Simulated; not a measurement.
## Run report: GeH₂Cl₂O, molecular dynamics (part 1 of 3)

The run: molecular dynamics of GeH₂Cl₂O. Method and program: RKS BLYP/def2-SVPD.

It belongs to a series of runs on one base structure; here: dynamics from the highest image of the converged band. Figures and captions count atoms from 1; the log counts them from 0 in places.

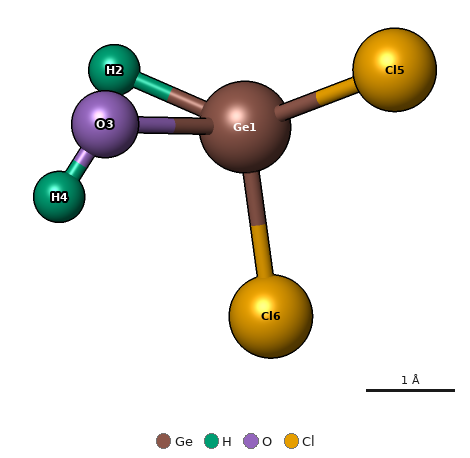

**Figure 1.** The starting structure (ball-and-stick view, seen at a tilt; atoms are numbered from 1 in the order of the input). Sticks mark near contacts. Bond lengths as drawn: Cl–Ge 2.22 to 2.23 Å, Ge–H 1.64 Å, Ge–O 2.01 Å and H–O 0.98 Å.

Input file
```yaml
crystal:
  periodic: [false, false, false]
  atoms:
    - { symbol: Ge, position_ang: [-0.23322, 0.040959, 0.386784] }
    - { symbol: H, position_ang: [0.869233, -0.058921, 1.593553] }
    - { symbol: O, position_ang: [1.776364, -0.00278, 0.376611] }
    - { symbol: H, position_ang: [2.157562, -0.882238, 0.158115] }
    - { symbol: Cl, position_ang: [-0.792427, 1.765436, -0.896473] }
    - { symbol: Cl, position_ang: [-0.824213, -1.814557, -0.70239] }
basis:
  gaussian: { orbitals: def2-SVPD }
hamiltonian:
  xc: blyp
md:
  timestep: 0.5
  n_steps: 200
  ensemble: nve
  temperature: 300.0
  initial_velocities: maxwell_boltzmann
  seed: 6886
```

Command:
```bash
dft run input.yaml --threads 4 --pin off --max-ram 5120MiB --backend cpu --events-out ev --progress --plain --runs-dir out
```

What the program printed
```
Engine: dft, x86_64-unknown-linux-gnu
Functional definition: BLYP
  parameter beta = 0.0042
  parameter a = 0.04918
  parameter b = 0.132
  parameter c = 0.2533
  parameter d = 0.349
  exchange = b88_x(beta = beta)
  correlation = lyp_c(a = a, b = b, c = c, d = d)
1274 factors; their error is unknown
mean field evaluation 1: about -83619.5292 eV, gradient 7.2e1 eV
mean field evaluation 2: about -83470.9213 eV, gradient 2.1e2 eV
mean field evaluation 4: about -83624.3136 eV, gradient 4.2e1 eV
mean field evaluation 8: about -83629.2345 eV, gradient 6.1e-1 eV
mean field evaluation 16: about -83629.1949 eV, gradient 2.4e-3 eV
mean field -83629.19494662 eV, -3073.3162283841 hartree, gradient 1.5e-5 eV, S^2 0.000000; 0 other end points of the search recorded, 0 dependent functions left out
the calculation of the forces begins
reference -83629.19528611 eV, -3073.3162408602 hartree; 38, 38 occupied and 93, 93 virtual orbitals, 1274 factors
md step     0: t =     0.00 fs  T =   300.0 K  F+E_penalty+E_count = -83629.19494662 eV  E_kin = 0.155112 eV  conserved = -83629.03983462 eV  (32 SCF iters)
these checks for a lower state are left out or cut short: starts, cluster_reference, orbital_swaps, neighbouring_geometries, increment
1274 factors; their error is unknown
mean field -83629.19372803 eV, -3073.3161836018 hartree, gradient 1.2e-5 eV, S^2 0.000000; 0 other end points of the search recorded, 0 dependent functions left out
the calculation of the forces begins
reference -83629.19406747 eV, -3073.3161960760 hartree; 38, 38 occupied and 93, 93 virtual orbitals, 1274 factors
md step     1: t =     0.50 fs  T =   297.6 K  F+E_penalty+E_count = -83629.19372803 eV  E_kin = 0.153896 eV  conserved = -83629.03983177 eV  (35 SCF iters)
[... from here on the SCF iterations and repeated set-up lines of each step are left out, up to the last step ...]
md step     2: t =     1.00 fs  T =   291.9 K  F+E_penalty+E_count = -83629.19073778 eV  E_kin = 0.150924 eV  conserved = -83629.03981385 eV  (35 SCF iters)
md step     3: t =     1.50 fs  T =   283.4 K  F+E_penalty+E_count = -83629.18628486 eV  E_kin = 0.146505 eV  conserved = -83629.03978036 eV  (35 SCF iters)
md step     4: t =     2.00 fs  T =   273.0 K  F+E_penalty+E_count = -83629.18090336 eV  E_kin = 0.141166 eV  conserved = -83629.03973764 eV  (35 SCF iters)
md step     5: t =     2.50 fs  T =   262.3 K  F+E_penalty+E_count = -83629.17528698 eV  E_kin = 0.135597 eV  conserved = -83629.03968959 eV  (35 SCF iters)
md step     6: t =     3.00 fs  T =   252.5 K  F+E_penalty+E_count = -83629.17020998 eV  E_kin = 0.130568 eV  conserved = -83629.03964225 eV  (36 SCF iters)
md step     7: t =     3.50 fs  T =   245.3 K  F+E_penalty+E_count = -83629.16642764 eV  E_kin = 0.126826 eV  conserved = -83629.03960190 eV  (34 SCF iters)
md step     8: t =     4.00 fs  T =   241.8 K  F+E_penalty+E_count = -83629.16457932 eV  E_kin = 0.125005 eV  conserved = -83629.03957385 eV  (35 SCF iters)
md step     9: t =     4.50 fs  T =   242.8 K  F+E_penalty+E_count = -83629.16510983 eV  E_kin = 0.125549 eV  conserved = -83629.03956084 eV  (34 SCF iters)
md step    10: t =     5.00 fs  T =   248.8 K  F+E_penalty+E_count = -83629.16822575 eV  E_kin = 0.128662 eV  conserved = -83629.03956352 eV  (34 SCF iters)
md step    11: t =     5.50 fs  T =   259.8 K  F+E_penalty+E_count = -83629.17388993 eV  E_kin = 0.134310 eV  conserved = -83629.03957957 eV  (33 SCF iters)
md step    12: t =     6.00 fs  T =   275.1 K  F+E_penalty+E_count = -83629.18185695 eV  E_kin = 0.142252 eV  conserved = -83629.03960474 eV  (33 SCF iters)
md step    13: t =     6.50 fs  T =   294.2 K  F+E_penalty+E_count = -83629.19173946 eV  E_kin = 0.152106 eV  conserved = -83629.03963362 eV  (33 SCF iters)
md step    14: t =     7.00 fs  T =   316.1 K  F+E_penalty+E_count = -83629.20309412 eV  E_kin = 0.163434 eV  conserved = -83629.03966028 eV  (33 SCF iters)
md step    15: t =     7.50 fs  T =   340.1 K  F+E_penalty+E_count = -83629.21551527 eV  E_kin = 0.175836 eV  conserved = -83629.03967919 eV  (34 SCF iters)
md step    16: t =     8.00 fs  T =   365.6 K  F+E_penalty+E_count = -83629.22872458 eV  E_kin = 0.189039 eV  conserved = -83629.03968562 eV  (33 SCF iters)
md step    17: t =     8.50 fs  T =   392.6 K  F+E_penalty+E_count = -83629.24264836 eV  E_kin = 0.202970 eV  conserved = -83629.03967845 eV  (33 SCF iters)
md step    18: t =     9.00 fs  T =   421.3 K  F+E_penalty+E_count = -83629.25746167 eV  E_kin = 0.217809 eV  conserved = -83629.03965307 eV  (32 SCF iters)
md step    19: t =     9.50 fs  T =   452.6 K  F+E_penalty+E_count = -83629.27361800 eV  E_kin = 0.234005 eV  conserved = -83629.03961256 eV  (33 SCF iters)
md step    20: t =    10.00 fs  T =   487.9 K  F+E_penalty+E_count = -83629.29182461 eV  E_kin = 0.252264 eV  conserved = -83629.03956077 eV  (33 SCF iters)
md step    21: t =    10.50 fs  T =   529.0 K  F+E_penalty+E_count = -83629.31299179 eV  E_kin = 0.273490 eV  conserved = -83629.03950202 eV  (33 SCF iters)
md step    22: t =    11.00 fs  T =   577.7 K  F+E_penalty+E_count = -83629.33815854 eV  E_kin = 0.298716 eV  conserved = -83629.03944235 eV  (33 SCF iters)
md step    23: t =    11.50 fs  T =   636.3 K  F+E_penalty+E_count = -83629.36840306 eV  E_kin = 0.329016 eV  conserved = -83629.03938746 eV  (33 SCF iters)
md step    24: t =    12.00 fs  T =   706.7 K  F+E_penalty+E_count = -83629.40475597 eV  E_kin = 0.365414 eV  conserved = -83629.03934185 eV  (33 SCF iters)
md step    25: t =    12.50 fs  T =   790.7 K  F+E_penalty+E_count = -83629.44812558 eV  E_kin = 0.408816 eV  conserved = -83629.03930959 eV  (33 SCF iters)
md step    26: t =    13.00 fs  T =   889.6 K  F+E_penalty+E_count = -83629.49923542 eV  E_kin = 0.459942 eV  conserved = -83629.03929391 eV  (33 SCF iters)
md step    27: t =    13.50 fs  T =  1004.3 K  F+E_penalty+E_count = -83629.55857510 eV  E_kin = 0.519278 eV  conserved = -83629.03929739 eV  (32 SCF iters)
md step    28: t =    14.00 fs  T =  1135.4 K  F+E_penalty+E_count = -83629.62636007 eV  E_kin = 0.587038 eV  conserved = -83629.03932244 eV  (33 SCF iters)
md step    29: t =    14.50 fs  T =  1282.5 K  F+E_penalty+E_count = -83629.70249335 eV  E_kin = 0.663121 eV  conserved = -83629.03937225 eV  (33 SCF iters)
md step    30: t =    15.00 fs  T =  1444.9 K  F+E_penalty+E_count = -83629.78651980 eV  E_kin = 0.747071 eV  conserved = -83629.03944849 eV  (33 SCF iters)
md step    31: t =    15.50 fs  T =  1620.8 K  F+E_penalty+E_count = -83629.87758605 eV  E_kin = 0.838033 eV  conserved = -83629.03955324 eV  (33 SCF iters)
md step    32: t =    16.00 fs  T =  1807.8 K  F+E_penalty+E_count = -83629.97441342 eV  E_kin = 0.934729 eV  conserved = -83629.03968464 eV  (33 SCF iters)
md step    33: t =    16.50 fs  T =  2002.7 K  F+E_penalty+E_count = -83630.07531326 eV  E_kin = 1.035475 eV  conserved = -83629.03983811 eV  (32 SCF iters)
md step    34: t =    17.00 fs  T =  2201.5 K  F+E_penalty+E_count = -83630.17824704 eV  E_kin = 1.138242 eV  conserved = -83629.04000485 eV  (33 SCF iters)
md step    35: t =    17.50 fs  T =  2399.8 K  F+E_penalty+E_count = -83630.28094350 eV  E_kin = 1.240768 eV  conserved = -83629.04017536 eV  (32 SCF iters)
md step    36: t =    18.00 fs  T =  2593.0 K  F+E_penalty+E_count = -83630.38104344 eV  E_kin = 1.340703 eV  conserved = -83629.04034070 eV  (32 SCF iters)
md step    37: t =    18.50 fs  T =  2776.9 K  F+E_penalty+E_count = -83630.47623861 eV  E_kin = 1.435746 eV  conserved = -83629.04049309 eV  (32 SCF iters)
md step    38: t =    19.00 fs  T =  2947.1 K  F+E_penalty+E_count = -83630.56439117 eV  E_kin = 1.523762 eV  conserved = -83629.04062957 eV  (32 SCF iters)
md step    39: t =    19.50 fs  T =  3100.1 K  F+E_penalty+E_count = -83630.64360057 eV  E_kin = 1.602851 eV  conserved = -83629.04074921 eV  (32 SCF iters)
md step    40: t =    20.00 fs  T =  3232.6 K  F+E_penalty+E_count = -83630.71223443 eV  E_kin = 1.671383 eV  conserved = -83629.04085192 eV  (32 SCF iters)
md step    41: t =    20.50 fs  T =  3342.1 K  F+E_penalty+E_count = -83630.76894152 eV  E_kin = 1.728004 eV  conserved = -83629.04093791 eV  (32 SCF iters)
md step    42: t =    21.00 fs  T =  3426.5 K  F+E_penalty+E_count = -83630.81266189 eV  E_kin = 1.771657 eV  conserved = -83629.04100441 eV  (32 SCF iters)
md step    43: t =    21.50 fs  T =  3484.5 K  F+E_penalty+E_count = -83630.84265993 eV  E_kin = 1.801611 eV  conserved = -83629.04104883 eV  (33 SCF iters)
md step    44: t =    22.00 fs  T =  3515.2 K  F+E_penalty+E_count = -83630.85856653 eV  E_kin = 1.817500 eV  conserved = -83629.04106612 eV  (32 SCF iters)
md step    45: t =    22.50 fs  T =  3518.8 K  F+E_penalty+E_count = -83630.86042584 eV  E_kin = 1.819371 eV  conserved = -83629.04105491 eV  (33 SCF iters)
md step    46: t =    23.00 fs  T =  3496.2 K  F+E_penalty+E_count = -83630.84870757 eV  E_kin = 1.807693 eV  conserved = -83629.04101453 eV  (32 SCF iters)
md step    47: t =    23.50 fs  T =  3449.2 K  F+E_penalty+E_count = -83630.82429810 eV  E_kin = 1.783350 eV  conserved = -83629.04094860 eV  (33 SCF iters)
md step    48: t =    24.00 fs  T =  3380.0 K  F+E_penalty+E_count = -83630.78844105 eV  E_kin = 1.747578 eV  conserved = -83629.04086263 eV  (33 SCF iters)
md step    49: t =    24.50 fs  T =  3291.6 K  F+E_penalty+E_count = -83630.74264235 eV  E_kin = 1.701877 eV  conserved = -83629.04076558 eV  (32 SCF iters)
md step    50: t =    25.00 fs  T =  3187.1 K  F+E_penalty+E_count = -83630.68854686 eV  E_kin = 1.647884 eV  conserved = -83629.04066331 eV  (33 SCF iters)
md step    51: t =    25.50 fs  T =  3069.9 K  F+E_penalty+E_count = -83630.62782708 eV  E_kin = 1.587264 eV  conserved = -83629.04056285 eV  (32 SCF iters)
md step    52: t =    26.00 fs  T =  2942.9 K  F+E_penalty+E_count = -83630.56208654 eV  E_kin = 1.521618 eV  conserved = -83629.04046901 eV  (32 SCF iters)
md step    53: t =    26.50 fs  T =  2809.1 K  F+E_penalty+E_count = -83630.49279918 eV  E_kin = 1.452416 eV  conserved = -83629.04038303 eV  (32 SCF iters)
md step    54: t =    27.00 fs  T =  2670.9 K  F+E_penalty+E_count = -83630.42128806 eV  E_kin = 1.380982 eV  conserved = -83629.04030587 eV  (32 SCF iters)
md step    55: t =    27.50 fs  T =  2530.7 K  F+E_penalty+E_count = -83630.34872152 eV  E_kin = 1.308484 eV  conserved = -83629.04023716 eV  (32 SCF iters)
md step    56: t =    28.00 fs  T =  2390.4 K  F+E_penalty+E_count = -83630.27612215 eV  E_kin = 1.235946 eV  conserved = -83629.04017659 eV  (32 SCF iters)
md step    57: t =    28.50 fs  T =  2251.8 K  F+E_penalty+E_count = -83630.20437156 eV  E_kin = 1.164246 eV  conserved = -83629.04012519 eV  (32 SCF iters)
md step    58: t =    29.00 fs  T =  2116.1 K  F+E_penalty+E_count = -83630.13419931 eV  E_kin = 1.094115 eV  conserved = -83629.04008392 eV  (33 SCF iters)
md step    59: t =    29.50 fs  T =  1984.6 K  F+E_penalty+E_count = -83630.06616795 eV  E_kin = 1.026114 eV  conserved = -83629.04005389 eV  (32 SCF iters)
md step    60: t =    30.00 fs  T =  1857.9 K  F+E_penalty+E_count = -83630.00065568 eV  E_kin = 0.960619 eV  conserved = -83629.04003641 eV  (32 SCF iters)
md step    61: t =    30.50 fs  T =  1736.4 K  F+E_penalty+E_count = -83629.93784008 eV  E_kin = 0.897808 eV  conserved = -83629.04003200 eV  (32 SCF iters)
md step    62: t =    31.00 fs  T =  1620.1 K  F+E_penalty+E_count = -83629.87769146 eV  E_kin = 0.837651 eV  conserved = -83629.04004053 eV  (33 SCF iters)
md step    63: t =    31.50 fs  T =  1508.4 K  F+E_penalty+E_count = -83629.81997307 eV  E_kin = 0.779910 eV  conserved = -83629.04006296 eV  (33 SCF iters)
md step    64: t =    32.00 fs  T =  1400.5 K  F+E_penalty+E_count = -83629.76423887 eV  E_kin = 0.724139 eV  conserved = -83629.04010000 eV  (32 SCF iters)
md step    65: t =    32.50 fs  T =  1295.2 K  F+E_penalty+E_count = -83629.70983437 eV  E_kin = 0.669682 eV  conserved = -83629.04015208 eV  (33 SCF iters)
md step    66: t =    33.00 fs  T =  1190.8 K  F+E_penalty+E_count = -83629.65590160 eV  E_kin = 0.615683 eV  conserved = -83629.04021849 eV  (32 SCF iters)
md step    67: t =    33.50 fs  T =  1085.2 K  F+E_penalty+E_count = -83629.60140352 eV  E_kin = 0.561108 eV  conserved = -83629.04029572 eV  (33 SCF iters)
md step    68: t =    34.00 fs  T =   976.4 K  F+E_penalty+E_count = -83629.54519841 eV  E_kin = 0.504826 eV  conserved = -83629.04037286 eV  (33 SCF iters)
md step    69: t =    34.50 fs  T =   862.2 K  F+E_penalty+E_count = -83629.48622151 eV  E_kin = 0.445788 eV  conserved = -83629.04043303 eV  (33 SCF iters)
md step    70: t =    35.00 fs  T =   741.4 K  F+E_penalty+E_count = -83629.42379857 eV  E_kin = 0.383354 eV  conserved = -83629.04044459 eV  (33 SCF iters)
md step    71: t =    35.50 fs  T =   614.6 K  F+E_penalty+E_count = -83629.35812443 eV  E_kin = 0.317755 eV  conserved = -83629.04036950 eV  (33 SCF iters)
md step    72: t =    36.00 fs  T =   484.8 K  F+E_penalty+E_count = -83629.29083390 eV  E_kin = 0.250662 eV  conserved = -83629.04017218 eV  (34 SCF iters)
md step    73: t =    36.50 fs  T =   359.1 K  F+E_penalty+E_count = -83629.22550530 eV  E_kin = 0.185668 eV  conserved = -83629.03983745 eV  (33 SCF iters)
md step    74: t =    37.00 fs  T =   248.4 K  F+E_penalty+E_count = -83629.16781957 eV  E_kin = 0.128427 eV  conserved = -83629.03939278 eV  (33 SCF iters)
md step    75: t =    37.50 fs  T =   166.6 K  F+E_penalty+E_count = -83629.12506428 eV  E_kin = 0.086146 eV  conserved = -83629.03891869 eV  (33 SCF iters)
md step    76: t =    38.00 fs  T =   128.2 K  F+E_penalty+E_count = -83629.10482899 eV  E_kin = 0.066290 eV  conserved = -83629.03853883 eV  (34 SCF iters)
md step    77: t =    38.50 fs  T =   144.5 K  F+E_penalty+E_count = -83629.11309104 eV  E_kin = 0.074712 eV  conserved = -83629.03837864 eV  (34 SCF iters)
md step    78: t =    39.00 fs  T =   220.1 K  F+E_penalty+E_count = -83629.15233188 eV  E_kin = 0.113824 eV  conserved = -83629.03850761 eV  (32 SCF iters)
md step    79: t =    39.50 fs  T =   351.3 K  F+E_penalty+E_count = -83629.22051818 eV  E_kin = 0.181615 eV  conserved = -83629.03890299 eV  (32 SCF iters)
md step    80: t =    40.00 fs  T =   526.1 K  F+E_penalty+E_count = -83629.31146871 eV  E_kin = 0.272009 eV  conserved = -83629.03945974 eV  (33 SCF iters)
md step    81: t =    40.50 fs  T =   728.0 K  F+E_penalty+E_count = -83629.41645815 eV  E_kin = 0.376418 eV  conserved = -83629.04003977 eV  (33 SCF iters)
md step    82: t =    41.00 fs  T =   939.6 K  F+E_penalty+E_count = -83629.52633479 eV  E_kin = 0.485809 eV  conserved = -83629.04052530 eV  (32 SCF iters)
md step    83: t =    41.50 fs  T =  1145.9 K  F+E_penalty+E_count = -83629.63333270 eV  E_kin = 0.592478 eV  conserved = -83629.04085458 eV  (33 SCF iters)
md step    84: t =    42.00 fs  T =  1336.5 K  F+E_penalty+E_count = -83629.73206844 eV  E_kin = 0.691047 eV  conserved = -83629.04102122 eV  (33 SCF iters)
md step    85: t =    42.50 fs  T =  1506.0 K  F+E_penalty+E_count = -83629.81969513 eV  E_kin = 0.778642 eV  conserved = -83629.04105334 eV  (33 SCF iters)
md step    86: t =    43.00 fs  T =  1652.7 K  F+E_penalty+E_count = -83629.89549383 eV  E_kin = 0.854497 eV  conserved = -83629.04099717 eV  (33 SCF iters)
md step    87: t =    43.50 fs  T =  1778.0 K  F+E_penalty+E_count = -83629.96021028 eV  E_kin = 0.919320 eV  conserved = -83629.04089061 eV  (33 SCF iters)
md step    88: t =    44.00 fs  T =  1885.1 K  F+E_penalty+E_count = -83630.01542096 eV  E_kin = 0.974654 eV  conserved = -83629.04076714 eV  (32 SCF iters)
md step    89: t =    44.50 fs  T =  1977.4 K  F+E_penalty+E_count = -83630.06302459 eV  E_kin = 1.022379 eV  conserved = -83629.04064571 eV  (33 SCF iters)
md step    90: t =    45.00 fs  T =  2058.6 K  F+E_penalty+E_count = -83630.10493145 eV  E_kin = 1.064395 eV  conserved = -83629.04053632 eV  (33 SCF iters)
```

Timing: the BLYP/def2-SVPD dynamics run behind this (6 atoms in its input) took 1.9 min of wall time on 4 threads of AMD EPYC 9R45 (Zen 5), with a peak memory of 0.23 GiB. The host was shared, so the time is rough. The program was a development build.
